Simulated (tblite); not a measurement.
## Run report: C₅H₈O₃S, nudged elastic band

- system: C₅H₈O₃S
- method: GFN2-xTB climbing-image nudged elastic band, gas phase (tblite 0.8.0)

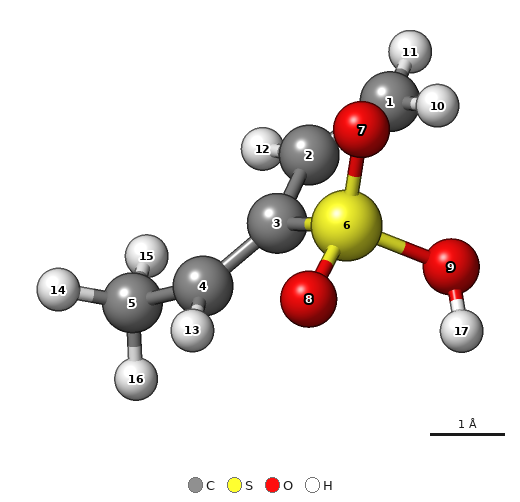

The structure as given in the input (ball-and-stick view, seen at a tilt; atoms are numbered from 1 in the order of the input).

The input
```
{"job": {"kind": "neb", "xc": "GFN2-xTB", "basis": "xTB", "atoms": [1, 2, 5, 8], "turn": 120}, "charge": 0, "multiplicity": 1}
C      0.209155     2.192292    -0.615431
C     -0.535067     1.142517    -0.287384
C     -0.052168     0.005631     0.454433
C     -0.668905    -1.139643     0.735798
C     -2.043057    -1.555258     0.344133
S      1.617210     0.126319     1.094885
O      1.829540     1.359350     1.777854
O      1.974208    -1.092826     1.762506
O      2.487703     0.150468    -0.277881
H      1.242556     2.264807    -0.330920
H     -0.208013     3.014345    -1.172161
H     -1.575965     1.103640    -0.584436
H     -0.106983    -1.857828     1.317599
H     -2.623748    -1.774816     1.239560
H     -2.556401    -0.794256    -0.234703
H     -1.992008    -2.472333    -0.242010
H      2.994946    -0.660378    -0.342290
```

The first line tells a small driver script what to run in tblite; the rest is the geometry in Å.

Hardware: 1 CPU thread, shared host.

Launch command:
```bash
OMP_NUM_THREADS=1 python <driver script> task.json out
```

Output
```
image   E - E0 / eV
  0      -0.0000
  1       0.0383
  2       0.1343
  3       0.2146
  4       0.2520
  5       0.2427
  6       0.1712
  7       0.0683
  8       0.0225
```

Key numbers

```tsv
quantity	value
outcome	converged
forward barrier	0.252 eV
wall time	18 s
peak memory	0.19 GiB
```

Hardware: one thread of Intel Xeon at 2.5 GHz. The machine was shared with other jobs.
